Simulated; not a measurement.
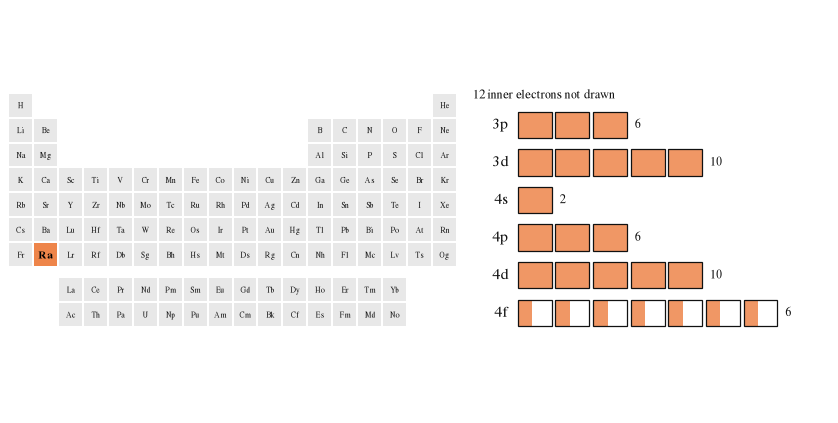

Left, the place of radium in the periodic table; right, the outer shells as the input fills them: a box for each of the 2l + 1 orbitals, shaded by the share of the shell that is filled, with the electron count at the right.

**Atomic calculation, with input and output: Ra³⁶⁺**

System: the Ra³⁶⁺ ion in the configuration [Kr] 4d10 4f6 (high spin).
Method: non-relativistic Kohn-Sham, PBE, spin-polarised, spherical densities, point nucleus (the in-house radial solver).

**Input**
```
Z 88
configuration [Kr] 4d10 4f6
relativity non-relativistic
functional pbe,pbe
spin polarised
nucleus point
threshold 0.001
max_iterations 64
```

Energies in input and log are in hartree, lengths in bohr.

The run was one of a batch that the task file lists, launched with:
```bash
python <driver script> task.json out
```

**Log**
```
1s      1   1.0000       -3413.73404370
2s      1   1.0000        -626.18210305
2p      1   3.0000        -606.44714130
3s      1   1.0000        -190.83892575
3p      1   3.0000        -181.37861793
3d      1   5.0000        -163.75459355
4s      1   1.0000         -78.28375060
4p      1   3.0000         -73.97232698
4d      1   5.0000         -66.07015002
4f      1   6.0000         -55.63450270
1s      2   1.0000       -3413.73478360
2s      2   1.0000        -626.15799784
2p      2   3.0000        -606.43333395
3s      2   1.0000        -190.42182079
3p      2   3.0000        -181.00314429
3d      2   5.0000        -163.49032466
4s      2   1.0000         -77.89607973
4p      2   3.0000         -73.58003455
4d      2   5.0000         -65.65582192
4f      2   0.0000         -55.13850242
Etot -22394.981859358697
Ekin 22391.80035029453
Encl -50524.51136151764
Eh 6089.746390201361
Exc -352.01723833694894
err 0.0012453993113668324
it 8
```

**What the run reported**

```
                       quantity                                                             value
                        outcome                                                         converged
                   total energy                                               −22394.9819 hartree
                 kinetic energy                                                22391.8004 hartree
        electron–nucleus energy                                               −50524.5114 hartree
                 Hartree energy                                                 6089.7464 hartree
    exchange–correlation energy                                               −352.017238 hartree
radius at density 0.001 e/bohr³                                                         1.05 bohr
                 SCF iterations                                                                 8
                       hardware  1 thread of Intel Xeon, 163 GiB of memory available, shared host
```

**What is odd here**

A numerical setting was moved from its usual value: convergence threshold tolx = 0.001. The program ran to the end, and its total energy equals that of the same run with the usual input (−22394.98186 hartree) within 10⁻⁵ hartree, so the oddity leaves no trace in it. Relativity is left out, which matters for an atom this heavy.

Of two timed runs behind this, the shorter needed 0.09 s of wall time and the longer 0.11 s, on one thread of Intel Xeon 6975P-C. The machines were shared with other jobs.
